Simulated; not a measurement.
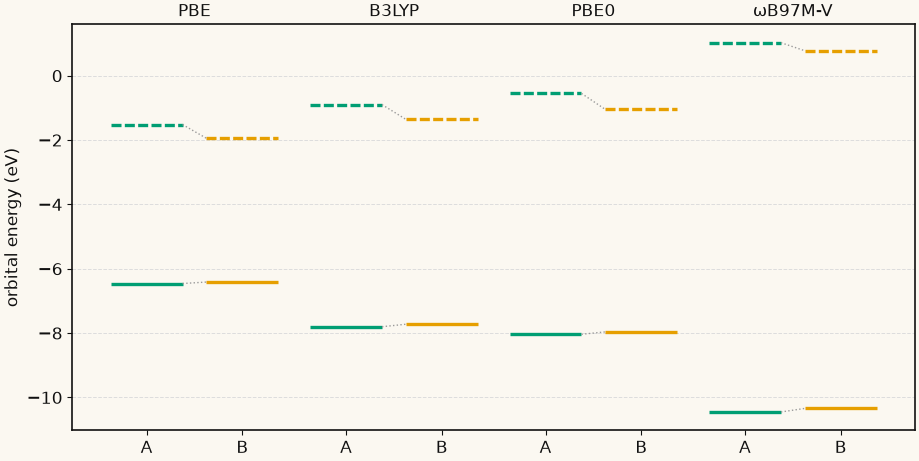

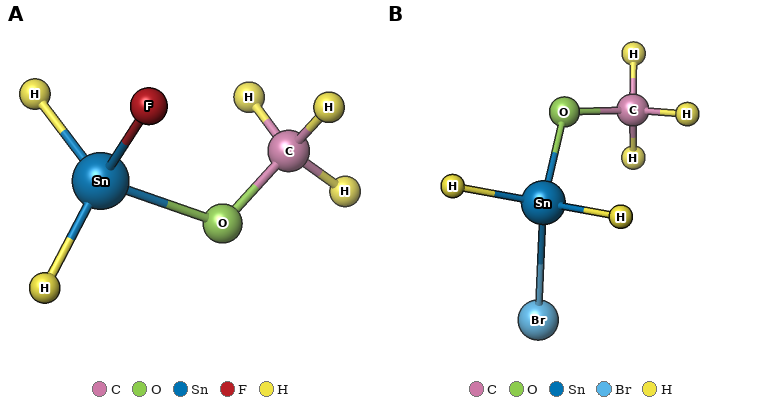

One change: A, CH₅FOSn (SMILES C[O][SnH2][F]), becomes B, CH₅BrOSn (SMILES C[O][SnH2][Br]). F on Sn is replaced by Br. HOMO (solid) and LUMO (dashed) computed in def2-TZVPP at PBE0-D4/def2-TZVP geometries, both minima by their frequencies, gas phase. Empty levels above zero depend strongly on the basis.

What does the change do to HOMO and LUMO?

Answer. PBE: the HOMO rises by 0.05 eV, the LUMO falls by 0.43 eV, and the separation goes from 4.94 to 4.47 eV. B3LYP: the HOMO rises by 0.08 eV, the LUMO falls by 0.46 eV, and the separation goes from 6.90 to 6.37 eV. PBE0: the HOMO rises by 0.08 eV, the LUMO falls by 0.50 eV, and the separation goes from 7.49 to 6.91 eV. ωB97M-V: the HOMO rises by 0.11 eV, the LUMO falls by 0.25 eV, and the separation goes from 11.48 to 11.12 eV.

Do the functionals agree on the effect?

Answer. They agree on the direction for both levels; the HOMO shift lies between 0.05 and 0.11 eV and the LUMO shift between −0.50 and −0.25 eV, while the separations themselves differ by up to 6.6 eV between functionals.

Known limits of this run: core potentials past krypton; spin-orbit coupling is left out, and with Sn it can shift these values; one conformer of each flexible molecule.
